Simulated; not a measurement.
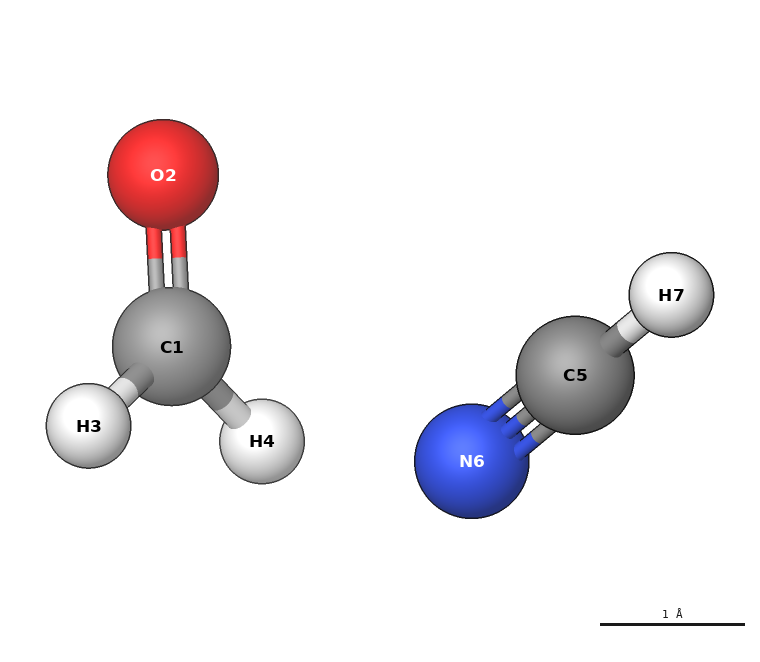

Atoms carry their numbers in the input. The geometry was computed by an optimisation with PBE-D4/def2-SVP. No frequency run is at hand to confirm it as a minimum.

How are the neighbours of atom 5 arranged?

C5 has 2 neighbours (N6 at 1.17, H7 at 1.09 Å); the arrangement is linear.

What is the geometry at C1?

C1 has 3 neighbours (O2 at 1.21, H3 at 1.13, H4 at 1.13 Å); the arrangement is trigonal planar.

The run behind this (7 atoms in its input) took 13 s of wall time on 2 threads (processor not recorded). The program was a development build.
